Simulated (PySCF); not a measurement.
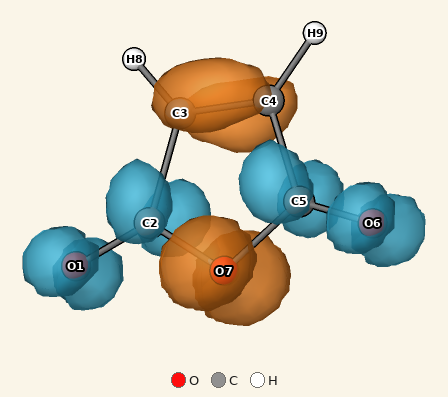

Figure. C4H2O3, SMILES `O=C1C=CC(=O)O1`. Unrelaxed difference density of S₃ less the ground state (TDA singlet states), ±0.05 e/Å³; light blue: gain, orange: loss.

Computed with PySCF, ωB97X/def2-SVP, geometry: GFN2-xTB. No frequency check shows the geometry to be a minimum. Without diffuse functions Rydberg states are missing, so the states' numbers hold for this basis only.

How does the charge move on excitation?

Answer. 0.64 e is displaced in all, of which about 0.5 e passes between atoms: O7 (0.35 e) and C3 and C4 (0.07 e each) lose electrons and O1 and O6 (0.14 e each) and C2 and C5 (0.11 e each) gain them. The state: 6.12 eV (203 nm), f = 0.028; the leading pair carries 98 %; hole on O7 (38 %) and C3 and C4 (24 % each), electron on C2, C3, C4 and C5 (16 % each) and O1 and O6 (15 % each); their centroids lie 0.1 Å apart.

Time and hardware: the PySCF run behind this (9 atoms in its input) took 4.2 min (wall time) on one thread of Arm Neoverse N1. The host was shared, so the time is rough.
